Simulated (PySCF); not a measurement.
## Electronic structure of TiN (doublet) in real space

```yaml
atoms:
  - { symbol: Ti, position_ang: [0.0000, 0.0000, -0.3483] }
  - { symbol: N, position_ang: [0.0000, 0.0000, 1.1927] }
```

These are results of PBE0/def2-TZVPPD, non-relativistic Hamiltonian with scalar-relativistic core potentials where named, at a bond length of 1.541 Å (PySCF), not measurements.

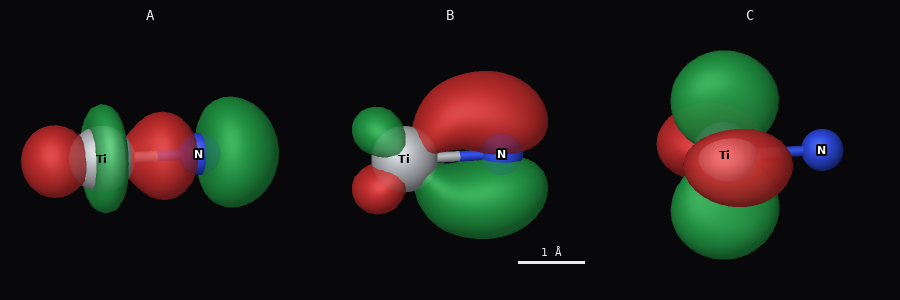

Figure 1. Three frontier β-spin orbitals, each drawn at the value that holds 80 % of its norm (green and red are the two phases), in no order; of a degenerate pair one member is drawn.

Name the orbitals and rank them from lowest to highest energy.

Orbital B: π, occupied in this spin, −7.99 eV; bonding, with no node between the atoms.
Orbital A: σ, occupied in this spin, −7.43 eV; shared between the atoms (Ti 40 %, N 60 %).
Orbital C: δ, empty in this spin, −2.08 eV; almost wholly on Ti.

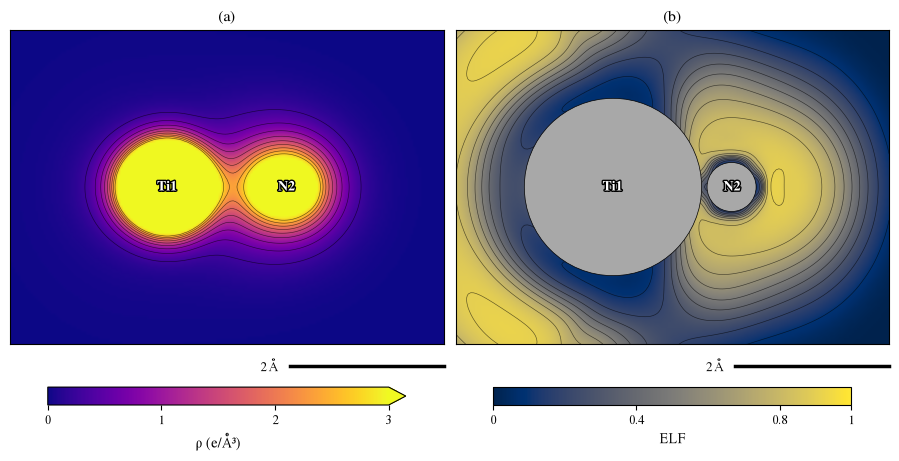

Figure 2. (a) total electron density; (b) electron localisation function on a plane that holds the molecular axis. Grey discs cover the atomic cores in the ELF map.

What do the fields say about this system?

The section cuts through Ti and N sites. Ti–N (1.54 Å): the density is about 2.5 e/Å³ at the midpoint; the ELF peaks at about 0.75 in the valence shell of N, 0.6 Å from its nucleus, and is about 0.55 at the midpoint.

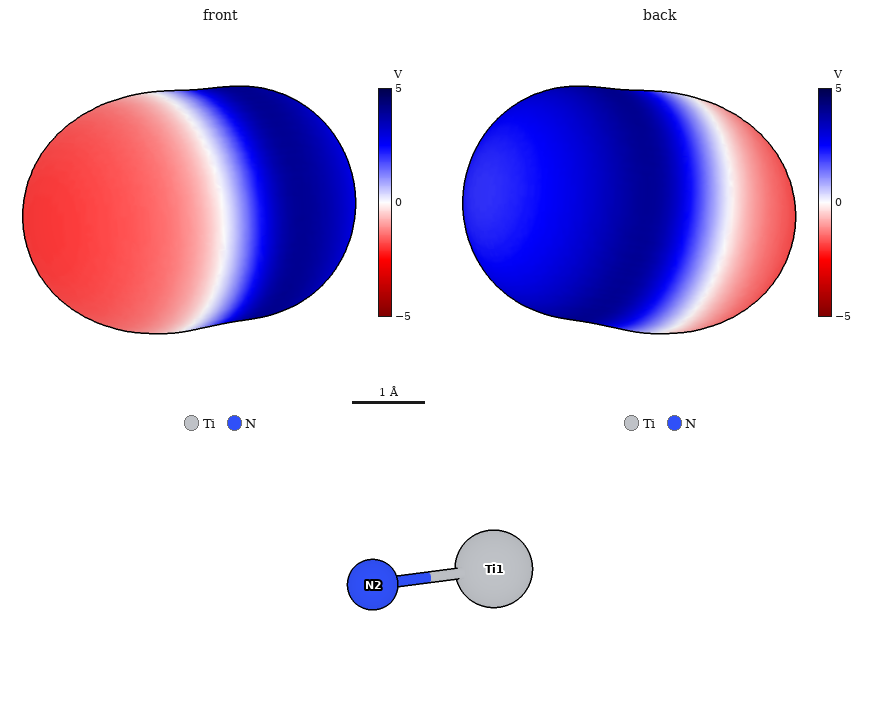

Figure 3. The molecular electrostatic potential painted on the density surface at 0.004 e/bohr³, seen from the front and from behind; red is negative and blue positive. The bare structure is drawn below in the same view.

Where is the surface potential most negative and most positive?

The most negative region (about −1.9 V) lies over N2, the most positive (about +4.0 V) over Ti1. N2 is a likely acceptor of a hydrogen bond.
